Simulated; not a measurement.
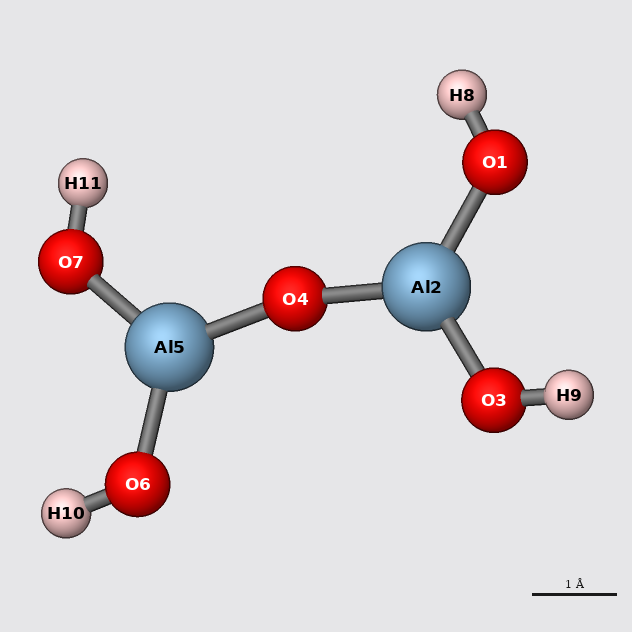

The view is orthographic, and the bar gives the scale. Computed geometry: PBE0-D4/def2-TZVP optimisation. No frequency run is at hand to confirm it as a minimum.

Give an XYZ file in the frame of the picture: x to the right, y up, z towards the viewer, origin at the mean of the atomic positions.

```xyz
11
Al2H4O5
O    2.36   1.78   0.56
Al   1.54   0.30   0.55
O    2.34  -1.06   1.16
O   -0.02   0.15  -0.04
Al  -1.52  -0.42  -0.51
O   -1.90  -2.06  -0.33
O   -2.70   0.59  -1.19
H    1.96   2.58   0.23
H    3.24  -0.99   1.50
H   -2.75  -2.40  -0.60
H   -2.55   1.53  -1.32
```

The PBE0-D4/def2-TZVP relaxation behind this needed 21 s of wall time on one NVIDIA H100 GPU, with 2 threads (processor not recorded). Shared GPU; development build.
